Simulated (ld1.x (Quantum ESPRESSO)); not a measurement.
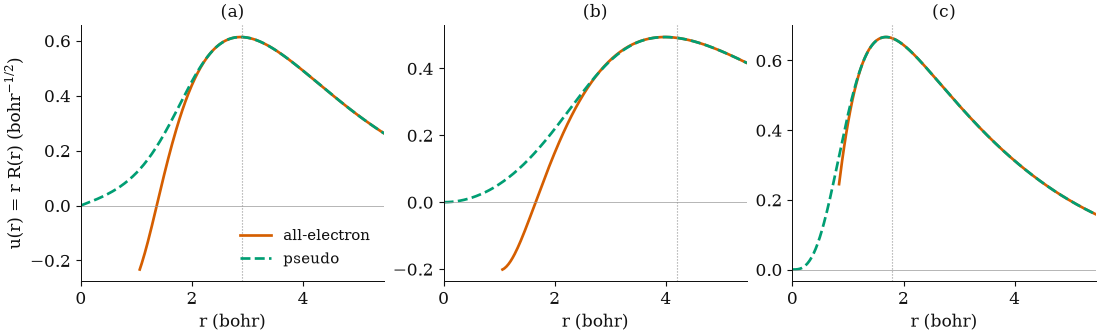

All-electron valence functions (solid) with their pseudo partners (dashed). Dotted lines mark the matching radii. The all-electron curves start outside the innermost oscillations, which aren't drawn.

ld1.x (Quantum ESPRESSO) 7.5, PBEsol, scalar-relativistic. The levels are (a) -5.60 eV, (b) -1.73 eV, (c) -3.33 eV.

Question: Which element and which shells are these?

Answer: Hafnium (Hf), core [Xe] 4f14, valence 5d2 6s1.5 6p0.5 (neutral): (a) 6s, (b) 6p, (c) 5d.

Question: Are the pseudo-waves norm-conserving?

Answer: Yes. The TM scheme keeps the all-electron norm inside the radius.

The potential isn't sound: its ghost test gives ghost states below the valence levels: s at -38.0 eV, p at -5.3 eV.

Run time: the run behind this needed 1.6 s (wall time) on one thread (processor not recorded).
